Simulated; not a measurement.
**BaS: single-point calculation**

System: BaS (Pm-3m, 2 atoms in the cell).
Method: DFT PBE, scalar-relativistic, plane waves, PAW, no spin polarisation.

The structure was built on a prototype by a generator; it need not be a known phase. It belongs to a series of runs on one base structure; here: volume 28.337 Å³/atom. Figures and captions count atoms from 1; the log counts them from 0 in places.

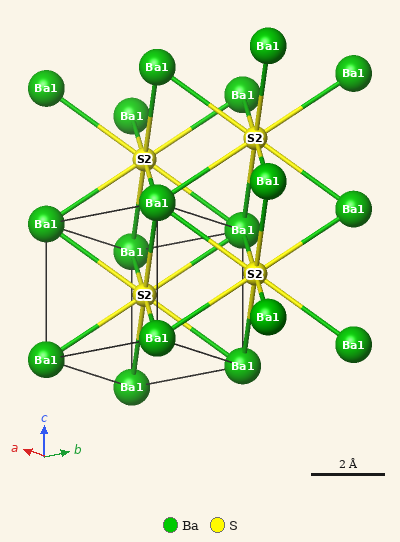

Fig. 1: The structure (ball-and-stick view of the cell of the calculation, repeated 1 × 2 × 2, seen at an oblique angle; atoms are numbered from 1 in the order of the input). An atom can appear more than once, as a periodic image.

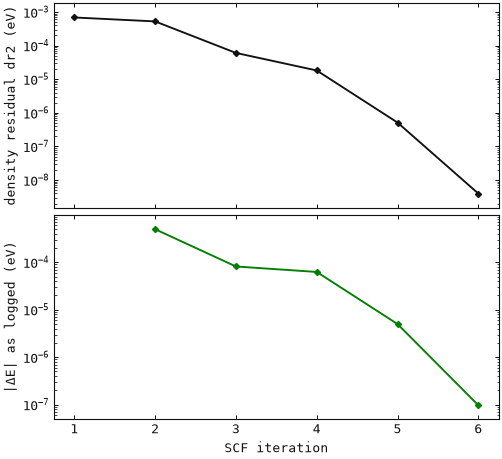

Fig. 2: Convergence of the self-consistent field: density residual dr2 and size of the energy change against the SCF iteration. The residual falls at every step.

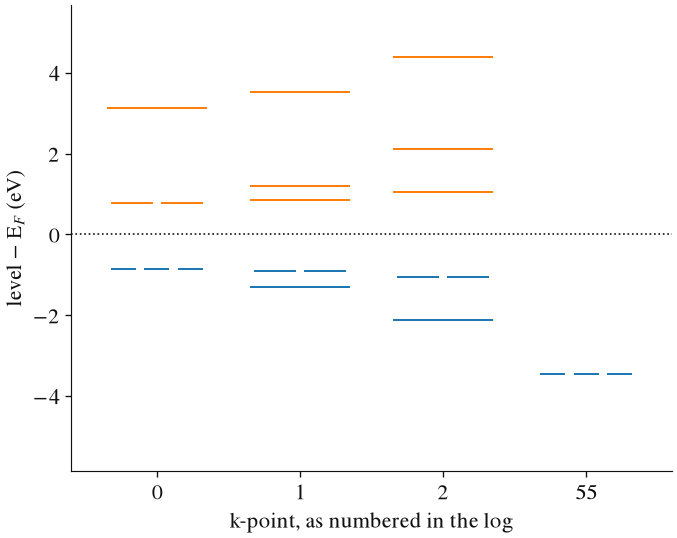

Fig. 3: Kohn–Sham levels near the Fermi level (dotted) at the few k-points that the log prints; levels within 0.02 eV of each other stand side by side. Among these points the highest filled and lowest empty levels are 1.65 eV apart; the gap on the full mesh, 1.57 eV, has an edge at a point that isn't printed.

These pictures come from the run below.

## Input file
```yaml
crystal:
  lattice:
    - [3.8411497215, 0.0, 0.0]
    - [0.0, 3.8411497215, 0.0]
    - [0.0, 0.0, 3.8411497215]
  atoms:
    - { symbol: Ba, position: [0.0, 0.0, 0.0] }
    - { symbol: S, position: [0.5, 0.5, 0.5] }
basis:
  ecutwfc: 420
  ecutrho_ratio: 4
kpoints:
  mp_grid: { grid: [10, 10, 10] }
hamiltonian:
  xc: pbe
scf:
  occupations: { method: gaussian, width: 0.05 }
output:
  forces: true
  stress: true
  eigenvalues: true
```

Command:
```bash
dft run input.yaml --threads 2 --pin off --max-ram 2662MiB --backend cpu --events-out ev --progress --plain --runs-dir out
```

## Output
```
Engine: dft, aarch64-unknown-linux-gnu
Pseudopotentials: kind: paw
Pseudopotential: Ba, paw, valence charge 10, recommended cutoff 420 eV (normal), Ba.paw
Pseudopotential: S, paw, valence charge 6, recommended cutoff 420 eV (normal), S.paw
Functional definition: PBE
  parameter kappa = 0.804
  parameter beta = 0.06672455060314922
  exchange = pbe_x(kappa = kappa, mu = beta*pi^2/3)
  correlation = pbe_c(beta = beta)
Crystal: 2 atoms, lattice volume = 56.674 Å³
Basis set: ecut = 420 eV, 1141 PW (Γ), exchange–correlation on 54×54×54 points (8 copies of the dense FFT grid, shifted against one another)
Bands: 12, of which v1, the nominal top of the filled ones, is band 8 counted from 1 (7 counted from 0)
Symmetry: 48 space group operations
Space group: Pm-3m (ITA 221), of the structure as read, at distance tolerance 3.8e-5 Å
k-points: 56 of 1000
Non-local potential: Ba, projectors of the file, l = 0: 3, l = 1: 2, l = 2: 2, l = 3: 2
Non-local potential: S, projectors of the file, l = 0: 2, l = 1: 2, l = 2: 2
PAW form: soft (Blöchl's): semilocal exchange-correlation on the pseudo side does not see the compensation charge
PAW one-centre angular grid: Ba, 194 points (default); XC on 64 Gauss nodes
PAW one-centre angular grid: S, 110 points (default); XC on 64 Gauss nodes
Initial density: superposition of atomic densities (neutral atoms: chi_scale 0, normalization atom), corrected by the library's trained network
Initial wavefunctions: pseudopotential atomic-orbital guess
Functional: x = pbe(κ = 0.804, μ = 0.2195149727645171), c = pbe(β = 0.06672455060314922)
SCF iter   1: F=—  HF=-6855.443841 eV  |F-HF|=—  |Δ(HF+E_count)|=         —  Δρ=7.71e-4  dr2=6.88e-4  ethr=1.77e-3  ⟨swp⟩=9.3  Hψ=5622  notcnv=0
preconditioner: auto → none  [insulator: Δε(μ)=1.590 eV  Ē_g=11.917 eV  σ=0.050 eV  W_gap=1.00  n_scr=6 (ndim 8)  ℏωp=18.5 eV  f_vac=0.000  D(μ)=0.00/eV (n_scr^D=0)  ε∞_Penn≈3.4]
SCF iter   2: F=—  HF=-6855.444337 eV  |F-HF|=—  |Δ(HF+E_count)|=   4.97e-4  Δρ=7.82e-4  dr2=5.25e-4  ethr=4.30e-6  ⟨swp⟩=2.0  Hψ=1585  notcnv=0
SCF iter   3: F=—  HF=-6855.444256 eV  |F-HF|=—  |Δ(HF+E_count)|=   8.15e-5  Δρ=3.35e-4  dr2=6.06e-5  ethr=3.28e-6  ⟨swp⟩=2.0  Hψ=828  notcnv=0
SCF iter   4: F=—  HF=-6855.444193 eV  |F-HF|=—  |Δ(HF+E_count)|=   6.25e-5  Δρ=1.35e-4  dr2=1.82e-5  ethr=3.79e-7  ⟨swp⟩=2.0  Hψ=1067  notcnv=0
SCF iter   5: F=—  HF=-6855.444188 eV  |F-HF|=—  |Δ(HF+E_count)|=   4.99e-6  Δρ=2.20e-5  dr2=5.13e-7  ethr=1.14e-7  ⟨swp⟩=2.0  Hψ=839  notcnv=0
SCF iter   6: F=-6855.444188 eV  HF=-6855.444188 eV  |F-HF|=1.16e-9  |Δ(HF+E_count)|=   9.69e-8  Δρ=2.25e-6  dr2=3.96e-9  ethr=6.25e-10  ⟨swp⟩=6.4  Hψ=3861  notcnv=0
SCF 1 converged in 6 iterations: F = -6855.444188 eV  dr2 = 3.96e-9
  greatest PAW one-centre occupation: 0.955 electrons in one spin orbital (limit 2), on the Ba atom at site 0 (counted from 0), in its partial waves of l = 0
SCF converged after 6 iterations
Free energy (F): -6855.444188 eV
Harris-Foulkes:  -6855.444188 eV  (|F-HF|=1.16e-9)
Internal energy: -6855.444188 eV  (E = F + TS)
E sigma→0 (E₀):  -6855.444188 eV
Fermi energy:    8.757980 eV
--- Per-component energies (eV) ---
  E_band       = -27.642762
  E_kinetic    = 276.327356
  E_local      = -317.506697  (includes V_loc(G=0)·N_el)
  E_nonlocal   = 85.145199
  E_hartree    = 97.144377
  E_xc         = -266.805388
  E_vxc        = -225.212746  (∫ρ·V_xc dr)
  E_paw        = -5826.095399  (= ΣΔE_a)
  E_vpaw       = -40.684611  (= ΣTr[D̂ρ^β])
  E_aug_tail   = -0.000000  (compensation charges beyond the density's cutoff)
  E_ewald      = -903.653636
  E_smearing   = -0.000000  (= −TS)
  E_closure    = -0.000000  (closes the sum)
  Σ components = -6855.444188   (vs F -6855.444188, Δ=0.00e0)
--- Forces (eV/Å), atoms counted from 1 ---
  atom   1  Ba    -0.00000000    -0.00000000    -0.00000000
  atom   2  S      0.00000000     0.00000000     0.00000000
  max |Σ_I F_I| component: 2.63e-31 eV/Å
--- Stress (GPa, compression-positive) ---
       -0.002400       0.000000       0.000000
        0.000000      -0.002400       0.000000
        0.000000       0.000000      -0.002400
  P = ⅓ Tr σ = -0.0024 GPa (-0.024 kbar)
--- Band table (eV; the first three rows and the last of 56) ---
  k-point 0: bands = ["-19.0207", "-3.8294", "-3.8294", "-3.8294", "-3.0075", "7.8935", "7.8935", "7.8935", "9.5445", "9.5445", "11.8858", "14.6200"]
  k-point 1: bands = ["-19.0123", "-4.0797", "-3.8181", "-3.8181", "-2.7899", "7.4571", "7.8399", "7.8399", "9.6142", "9.9427", "12.2715", "14.5523"]
  k-point 2: bands = ["-18.9902", "-4.5141", "-3.7881", "-3.7881", "-2.4316", "6.6458", "7.6987", "7.6987", "9.8145", "10.8651", "13.1384", "14.4880"]
  k-point 55: bands = ["-18.7706", "-4.4473", "-4.4473", "-4.4473", "-2.2318", "5.3045", "5.3045", "5.3045", "15.3728", "15.3728", "15.3728", "15.4070"]
```

## Summary

| quantity | value |
| --- | --- |
| outcome | converged |
| space group (tolerance 0.01 Å) | Pm-3m (221) |
| electrons treated | 16 |
| free energy | −6855.4442 eV |
| Fermi energy | 8.758 eV |
| gap on the k-point mesh | 1.57 eV |
| pressure | 0.00 GPa |
| largest force (length of the vector) | under 0.001 eV/Å |
| hardware | 2 threads of Arm Neoverse V2, 24 GiB of memory available, shared host |
| wall time | 1.3 s (CPU time 2.4 s) |
| peak memory | 0.33 GiB |
